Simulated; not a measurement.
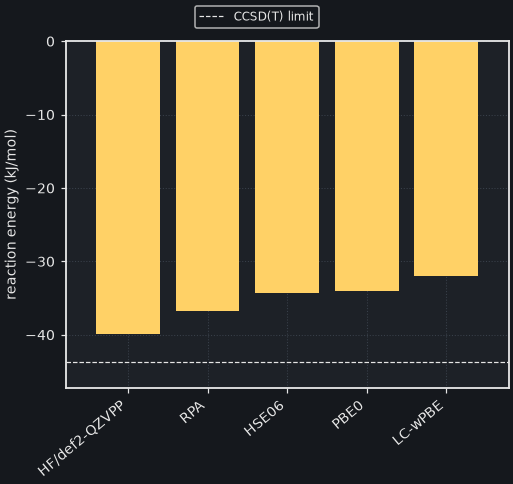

Electronic reaction energy of Si₂H₅F (F[SiH2][SiH3]) + SbH₂Cl ([Cl][SbH2]) → SiSbH₄Cl ([SiH3][SbH][Cl]) + SiH₃F (F[SiH3]) (SMILES in brackets) at several levels (functionals in def2-TZVPP unless a basis is named), isolated molecules at PBE0-D4 triple-zeta geometries, minima by their frequencies, no zero-point or thermal terms. The line is frozen-core CCSD(T) at the basis limit (MP2 extrapolated from triple and quadruple zeta, plus CCSD(T) less MP2 in a smaller set). RPA holds a correlation term that converges slowly with the basis, so part of the distance to the limit is basis error. Core potentials past Kr. The limit lies 5.4 kJ/mol from CCSD(T)/def2-TZVPP, so the line itself is uncertain by a part of that.

What do zero-point energy and temperature add?

Zero-point change 3.0 kJ/mol; at 298.15 K and 1 bar the CCSD(T) limit plus thermal terms gives an enthalpy of reaction of −40.4 and a free energy of −37.7 kJ/mol (harmonic PBE0-D4 modes, ideal gas).

Give the values.

```csv
level,kJ/mol,less CCSD(T) limit
HF/def2-QZVPP,−39.9,3.9
RPA,−36.7,7.0
HSE06,−34.3,9.5
PBE0,−34.0,9.8
LC-wPBE,−32.0,11.8
CCSD(T) limit,−43.7,0.0
```

Known limits of this run: outer-core shells are correlated without core-valence functions, which makes the correlated values less sure; spin-orbit coupling is left out, and with Sb it can shift these values.
